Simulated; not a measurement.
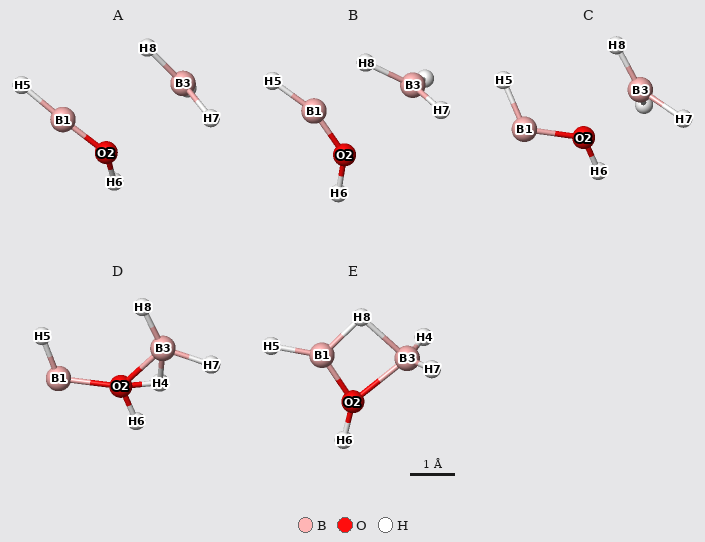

5 geometries from one relaxation of B$_{2}$H$_{5}$O (charge +1), in shuffled order. A ball-and-stick model, seen at a tilt.

It is one of the separated reactants of a reaction.

Method: RKS PBE-D4/def2-SVP. (force threshold 0.03 eV/Å; at most 250 steps)

Question: Put them in the order of the run, from the start to the converged end.

Answer: D, C, A, B, E. They are steps 0, 4, 7, 11, 23, at +10.797 eV, +4.000 eV, +1.847 eV, +0.854 eV relative to the last. H4 moves most after the best rigid fit: 1.37 Å. Largest moves by element: H 1.37 Å, B 0.98 Å, O 0.36 Å. Some distances before and after: B1–H8 2.813 → 1.294 Å, O2–H4 0.927 → 2.349 Å, B1–B3 2.604 → 1.978 Å, B3–H8 1.179 → 1.493 Å. New bonds form: B1–H8 (2.81 → 1.29 Å). Bonds break: O2–H4 (0.93 → 2.35 Å). Among the angles between lasting bonds that change: O2–B3–H4 39.7° → 111.7°, H4–B3–H7 77.7° → 131.8°, B1–O2–B3 127.4° → 82.7°. Over 19 accepted moves (23 points after the start) the energy falls by 10.797 eV. The largest force component goes from 8.7 to 0.021 eV/Å. The line search rejected the trial steps at points 16, 18, 20, 22 of the run.

Run time: the run behind this (8 atoms in its input) took 24 s (wall time) on 2 threads of Arm Neoverse V1. Command: `dft run in.yaml --threads 2 --pin off --events-out ev --progress --plain --max-ram 4352MiB`. The host was shared with other jobs. The program was a development build.
